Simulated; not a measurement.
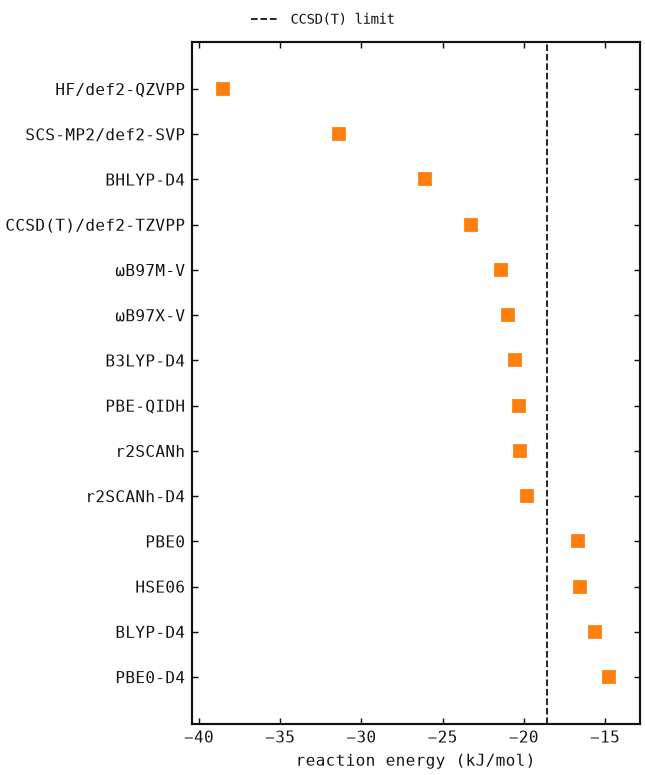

Electronic reaction energy of SiHSeF₃ (F[Si](F)(F)[SeH]) + NH₃ (N) → SiNH₂F₃ (N[Si](F)(F)F) + H₂Se ([SeH2]) (SMILES in brackets) at several levels (functionals in def2-TZVPP unless a basis is named), isolated molecules at PBE0-D4 triple-zeta geometries, minima by their frequencies, no zero-point or thermal terms. The line is frozen-core CCSD(T) at the basis limit (MP2 extrapolated from triple and quadruple zeta, plus CCSD(T) less MP2 in a smaller set). PBE-QIDH holds a correlation term that converges slowly with the basis, so part of the distance to the limit is basis error. No dispersion term is added to PBE-QIDH, r2SCANh, PBE0 and HSE06. The distance of SCS-MP2/def2-SVP and CCSD(T)/def2-TZVPP to the limit includes basis error. The limit lies 4.7 kJ/mol from CCSD(T)/def2-TZVPP, so the line itself is uncertain by a part of that.

### What do zero-point energy and temperature add?

Zero-point change −8.5 kJ/mol; at 298.15 K and 1 bar the CCSD(T) limit plus thermal terms gives an enthalpy of reaction of −27.7 and a free energy of −30.0 kJ/mol (harmonic PBE0-D4 modes, ideal gas).

### Give the values.

```
             level  kJ/mol  less CCSD(T) limit
     HF/def2-QZVPP   −38.6               −20.0
  SCS-MP2/def2-SVP   −31.4               −12.8
          BHLYP-D4   −26.1                −7.5
CCSD(T)/def2-TZVPP   −23.2                −4.7
           ωB97M-V   −21.4                −2.8
           ωB97X-V   −21.0                −2.4
          B3LYP-D4   −20.5                −2.0
          PBE-QIDH   −20.3                −1.7
           r2SCANh   −20.2                −1.7
        r2SCANh-D4   −19.8                −1.2
              PBE0   −16.7                 1.9
             HSE06   −16.5                 2.1
           BLYP-D4   −15.6                 2.9
           PBE0-D4   −14.8                 3.8
     CCSD(T) limit   −18.6                 0.0
```

Known limits of this run: no scalar relativity up to krypton; outer-core shells are correlated without core-valence functions, which makes the correlated values less sure.
